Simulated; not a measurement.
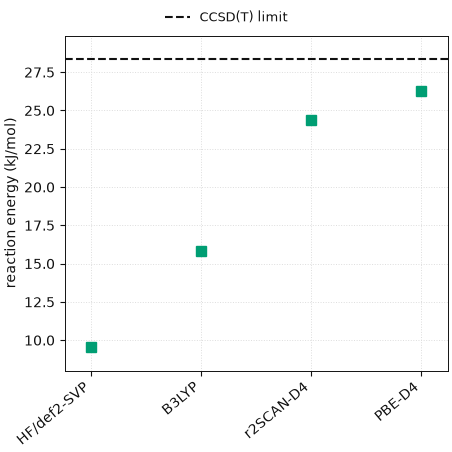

Electronic reaction energy of C₃H₁₀BN (CBN(C)C) + BHOF₂ (OB(F)F) → CH₃BF₂O (COB(F)F) + C₂H₈BN (CBNC) (SMILES in brackets) at several levels (functionals in def2-TZVPP unless a basis is named), isolated molecules at PBE0-D4 triple-zeta geometries, minima by their frequencies, no zero-point or thermal terms. The line is frozen-core CCSD(T) at the basis limit (MP2 extrapolated from triple and quadruple zeta, plus CCSD(T) less MP2 in a smaller set). No dispersion term is added to B3LYP. The distance of HF/def2-SVP to the limit includes basis error.

Which level comes closest to the line (CCSD(T) limit), and which misses most?

Answer. Closest PBE-D4 (26.2 kJ/mol), against 28.4 kJ/mol; farthest HF/def2-SVP (9.5 kJ/mol).

What range do the values span, the line included?

Answer. From 9.5 kJ/mol (HF/def2-SVP) to 28.4 kJ/mol (CCSD(T) limit).

Known limits of this run: one conformer of each flexible molecule.
